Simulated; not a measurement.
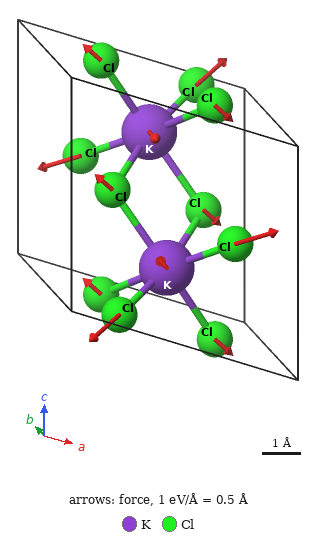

Starting geometry of a crystal of KCl4 (a generated structure, set up in P2/c) with the computed forces as red arrows. Style: ball-and-stick. Shown: the cell of the calculation, slightly off an axis.

The start is a swapped structure.

The calculation used DFT, PAW plane waves, PBEsol. (plane-wave cutoff 420 eV; k-point mesh 4 × 3 × 4; occupations fermi dirac; smearing width 0.1 eV; no spin polarisation; cell and atoms relaxed; force threshold 0.03 eV/Å; at most 60 steps)

> What follows when this structure is relaxed?

It isn't relaxed: the largest force vector, on Cl atoms, is 2.94 eV/Å. The final displacements follow the starting forces only in part (cosine between the two patterns 0.59). After 25 accepted moves (30 points after the start) the energy has fallen by 11.216 eV per cell of the calculation. The largest force component goes from 2.2 to 0.0028 eV/Å. Pressure: 6.80 GPa at the start and 0.00 GPa at the end. The line search rejected the trial steps at points 14, 18, 26 of the run, counted from 0. The SCF was repeated twice at an unchanged geometry on a basis and grid sized afresh for the cell, which shifted the energy by 26.8 meV per cell of the calculation at most. The largest moves relative to the cell, 1.24 Å, are those of Cl atoms. Largest moves by element: Cl 1.24 Å, K 0.25 Å. The volume changes by −3.2 %, with a 6.539 → 4.709 Å (−28.0 %), b 7.624 → 8.149 Å (+6.9 %), c 6.408 → 7.846 Å (+22.5 %), β 109.1° → 104.0°. Among the contacts that change: Cl–Cl 4.040 → 2.358 Å, Cl–K 4.804 → 3.137 Å, Cl–Cl 3.924 → 2.327 Å, Cl–Cl 3.751 → 2.375 Å. New near contacts form: Cl–Cl (3.75 → 2.37 Å), Cl–Cl (4.04 → 2.36 Å), Cl–K (4.57 → 3.50 Å), Cl–K (4.80 → 3.14 Å). Bond angles that change, for instance: Cl–K–Cl 100.2° → 74.5°, Cl–K–Cl 93.4° → 109.4°, Cl–K–Cl 89.3° → 103.3°. The space group stays P2/c (No. 13). The run took 7.5 min on 2 threads of Arm Neoverse V1 (shared host), peak memory 0.66 GiB.
